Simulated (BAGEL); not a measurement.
# CH3NOSi (Si(NCO)H3): HF/3-21G (density fitting with qzvpp-jkfit)

Aim: the energy change on altering one bond length of CH3NOSi (Si(NCO)H3) at HF/3-21G (density fitting with qzvpp-jkfit), from 2 runs. 

The calculation is run with BAGEL 1.2.2.

9 further runs of the same task are left out: 7 that didn't finish, 2 set aside as unsound or not needed.

### Step 1. Starting point

CH3NOSi has 7 atoms, charge 0, and is taken as a singlet. SMILES: `[H][Si]([H])([H])N=C=O`. The coordinates come from a GFN2-xTB relaxation.

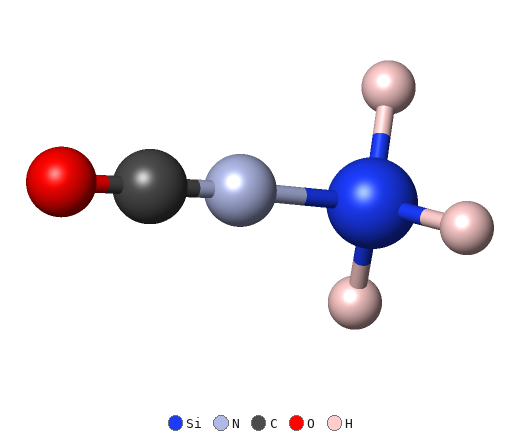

The structure, seen from a chosen angle (silicon blue, nitrogen light blue, carbon dark grey, oxygen red, hydrogen pink).

### Step 2. A single-point energy at HF/3-21G (density fitting with qzvpp-jkfit)

calc.json reads:

```json
{ "bagel" : [

{
  "title" : "molecule",
  "basis" : "3-21g",
  "df_basis" : "qzvpp-jkfit",
  "angstrom" : true,
  "geometry" : [
    { "atom" : "Si", "xyz" : [   -0.002880,   -0.001990,   -1.063700 ] },
    { "atom" : "N", "xyz" : [   -0.014160,    0.033040,    0.651740 ] },
    { "atom" : "C", "xyz" : [    0.004760,    0.005860,    1.834530 ] },
    { "atom" : "O", "xyz" : [    0.014960,   -0.012170,    2.990820 ] },
    { "atom" : "H", "xyz" : [    1.400400,   -0.007110,   -1.468610 ] },
    { "atom" : "H", "xyz" : [   -0.703260,    1.206090,   -1.488570 ] },
    { "atom" : "H", "xyz" : [   -0.699830,   -1.223710,   -1.456200 ] }
  ]
},
{ "title" : "hf" },
{ "title" : "print", "file" : "orbitals.molden", "orbitals" : true }

]}
```

Started as:

```bash
$ BAGEL_NUM_THREADS=1 BAGEL calc.json > calc.out
```

What it wrote:

```text
* using 1 threads per process

  ===============================================================
  ===============================================================

  *** Geometry ***

  { "atom" : "Si", "xyz" : [     -0.005442,     -0.003761,     -2.010102 ] },
  { "atom" : "N", "xyz" : [     -0.026759,      0.062437,      1.231610 ] },
  { "atom" : "C", "xyz" : [      0.008995,      0.011074,      3.466759 ] },
  { "atom" : "O", "xyz" : [      0.028270,     -0.022998,      5.651831 ] },
  { "atom" : "H", "xyz" : [      2.646372,     -0.013436,     -2.775271 ] },
  { "atom" : "H", "xyz" : [     -1.328969,      2.279180,     -2.812990 ] },
  { "atom" : "H", "xyz" : [     -1.322487,     -2.312477,     -2.751819 ] },

  Number of auxiliary basis functions:      411

  Since a DF basis is specified, we compute 2- and 3-index integrals:
    o Being stored without compression. Storage requirement is 0.007 GB

  Number of basis functions:       46
  Number of electrons      :       38

    * METHOD: MOLECULE                             0.11

  *** RHF ***

  === Nuclear Repulsion ===
   139.2020795479

      * DIIS with orbital gradients will be used.

  === RHF iteration (3-21g) ===
      0       -455.28894723          0.02711589           0.02
      1       -455.37246667          0.01709883           0.02
      2       -455.40942952          0.00184309           0.02
      3       -455.41002584          0.00117792           0.02
      4       -455.41024244          0.00014965           0.02
      5       -455.41024769          0.00003651           0.02
      6       -455.41024810          0.00001139           0.02
      7       -455.41024815          0.00000249           0.02
      8       -455.41024815          0.00000110           0.02
      9       -455.41024816          0.00000043           0.02
     10       -455.41024816          0.00000018           0.02
     11       -455.41024816          0.00000006           0.02
     12       -455.41024816          0.00000001           0.02
     13       -455.41024816          0.00000001           0.02
    * SCF iteration converged.

    * Permanent dipole moment:
           (   -0.010857,     0.025351,     1.195421) a.u.

    * METHOD: HF                                   0.41

    * METHOD: PRINT                                0.00

  ===============================================================
```

It took 0.68 s on 1 thread of Arm Neoverse V2, shared host; peak memory 0.083 GiB.

### Step 3. The distorted shape at the same level

calc.json reads:

```json
{ "bagel": [

{
  "title": "molecule",
  "basis": "3-21g",
  "df_basis": "qzvpp-jkfit",
  "angstrom": "true",
  "geometry": [
    { "atom": "Si", "xyz": [   -0.015120,    0.019645,   -2.451202 ] },
    { "atom": "N", "xyz": [   -0.026400,    0.054675,   -0.735762 ] },
    { "atom": "C", "xyz": [   -0.007480,    0.027495,    0.447028 ] },
    { "atom": "O", "xyz": [    0.014960,   -0.012170,    2.990820 ] },
    { "atom": "H", "xyz": [    1.388160,    0.014525,   -2.856112 ] },
    { "atom": "H", "xyz": [   -0.715500,    1.227725,   -2.876072 ] },
    { "atom": "H", "xyz": [   -0.712070,   -1.202075,   -2.843702 ] }
  ]
},
{
  "title": "hf"
},
{
  "title": "print",
  "file": "orbitals.molden",
  "orbitals": "true"
}

]}
```

Started as:

```bash
$ BAGEL_NUM_THREADS=1 BAGEL calc.json > calc.out
```

What it wrote:

```text
* using 1 threads per process

  ===============================================================
  ===============================================================

  *** Geometry ***

  { "atom" : "Si", "xyz" : [     -0.028573,      0.037124,     -4.632100 ] },
  { "atom" : "N", "xyz" : [     -0.049889,      0.103321,     -1.390389 ] },
  { "atom" : "C", "xyz" : [     -0.014135,      0.051958,      0.844760 ] },
  { "atom" : "O", "xyz" : [      0.028270,     -0.022998,      5.651831 ] },
  { "atom" : "H", "xyz" : [      2.623242,      0.027448,     -5.397269 ] },
  { "atom" : "H", "xyz" : [     -1.352099,      2.320064,     -5.434988 ] },
  { "atom" : "H", "xyz" : [     -1.345617,     -2.271593,     -5.373818 ] },

  Number of auxiliary basis functions:      411

  Since a DF basis is specified, we compute 2- and 3-index integrals:
    o Being stored without compression. Storage requirement is 0.007 GB

  Number of basis functions:       46
  Number of electrons      :       38

    * METHOD: MOLECULE                             0.10

  *** RHF ***

  === Nuclear Repulsion ===
   118.1754152553

      * DIIS with orbital gradients will be used.

  === RHF iteration (3-21g) ===
      0       -454.55014914          0.04860901           0.02
      1       -448.40295744          0.10071629           0.02
      2       -454.48296557          0.05176760           0.02
      3       -454.50528534          0.04979112           0.02
      4       -454.47702063          0.05036944           0.02
      5       -454.44389877          0.05197193           0.02
      6       -454.66346607          0.04543522           0.02
      7       -455.16241063          0.01244995           0.02
      8       -455.20702311          0.00183176           0.02
      9       -455.20792719          0.00082859           0.02
     10       -455.20809494          0.00014026           0.02
     11       -455.20810021          0.00002978           0.02
     12       -455.20810051          0.00000901           0.02
     13       -455.20810056          0.00000615           0.02
     14       -455.20810060          0.00000530           0.02
     15       -455.20810064          0.00000506           0.02
     16       -455.20810071          0.00000470           0.02
     17       -455.20810083          0.00000402           0.02
     18       -455.20810107          0.00000145           0.02
     19       -455.20810109          0.00000034           0.02
     20       -455.20810109          0.00000013           0.02
     21       -455.20810109          0.00000005           0.02
     22       -455.20810109          0.00000003           0.02
     23       -455.20810109          0.00000002           0.02
     24       -455.20810109          0.00000001           0.02
     25       -455.20810109          0.00000001           0.02
     26       -455.20810109          0.00000001           0.02
     27       -455.20810109          0.00000001           0.02
    * SCF iteration converged.

    * Permanent dipole moment:
           (   -0.004862,     0.019715,     1.426558) a.u.

    * METHOD: HF                                   0.72

    * METHOD: PRINT                                0.00

  ===============================================================
```

Wall time 0.99 s (1 thread of Arm Neoverse V2, shared host); peak memory 0.083 GiB.

### Step 4. Summary of results

At HF/3-21G (density fitting with qzvpp-jkfit):

```
                                                         quantity          value
                                        first shape: total energy  -455.41025 Eh
                                       first shape: dipole moment         3.04 D
                                         first shape: HOMO energy      -11.42 eV
                                         first shape: LUMO energy        3.87 eV
                                       first shape: HOMO–LUMO gap       15.30 eV
                                    distorted shape: total energy  -455.20810 Eh
                                   distorted shape: dipole moment         3.63 D
                                     distorted shape: HOMO energy      -13.05 eV
                                     distorted shape: LUMO energy        2.49 eV
                                   distorted shape: HOMO–LUMO gap       15.54 eV
energy change with the C3–O4 bond stretched from 1.156 to 2.544 Å       5.501 eV
```

With the C3–O4 bond stretched from 1.156 to 2.544 Å the energy rises by 5.50 eV (127 kcal/mol). The first shape isn't relaxed at this level, so the change isn't measured from a minimum. A restricted reference can't describe the breaking bond well at this length.
